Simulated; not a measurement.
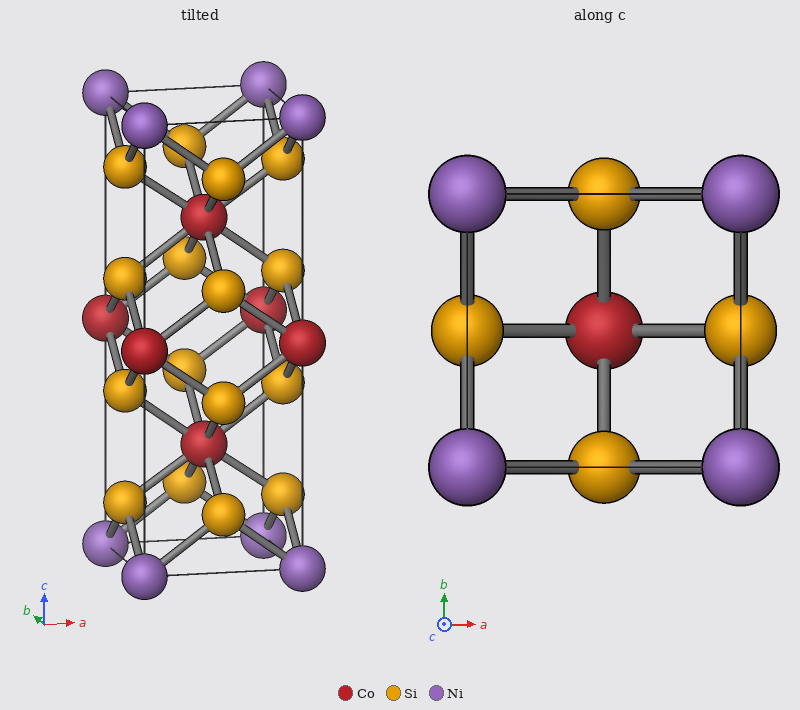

Shown here is a ball-and-stick view of the crystal, taken slightly off an axis and along the c axis. The parallelepiped is the conventional unit cell.

Co₃Si₈Ni, space group P4/mmm (No. 123), a = 3.795 Å, b = 3.795 Å, c = 10.757 Å, α = 90.00°, β = 90.00°, γ = 90.00°. The cell started as a structure type filled with these elements by a generator (whether the compound takes this form wasn't checked). Earlier steps of the study may have refined or changed the cell and positions. The program was used for an electronic-structure calculation on it.

This one geometry was computed with an electronic-structure code (DFT, plane waves, PAW) at three levels of theory: PBE, LDA and r2SCAN.

Which level gives the highest pressure at this volume, and what does that say about its equilibrium volume?

Highest: PBE (0.0 GPa), which points to the largest equilibrium volume. Lowest, with the smallest volume: LDA (-8.7 GPa). Levels within 0.5 GPa of each other can't be told apart.

How does the band gap change with the level of theory?

All levels give a metal.

Collect the results in a table.

| level | cutoff (eV) | k-mesh of the run's cell | gap (eV) | pressure (GPa) |
| --- | --- | --- | --- | --- |
| PBE | 420 | 10×10×4 | metal | 0.0 |
| LDA | 420 | 10×10×4 | metal | -8.7 |
| r2SCAN | 500 | 10×10×4 | metal | -4.8 |

Gaps are taken on the k-mesh, the band path or extra points of each run.

Wall time of the runs with 12 atoms in the input: LDA single point, 4.4 min; PBE single point, 4.7 min; r2SCAN single point, 8.3 min. They ran on one thread of Intel Xeon at 2.5 GHz (Skylake/Cascade Lake). Launch command: `dft run input.yaml --threads 1 --pin off --max-ram 2560MiB --backend cpu --events-out ev --progress --plain --runs-dir out`. This isn't a like-for-like benchmark. The hosts were shared, so the times are rough. The program was a development build.
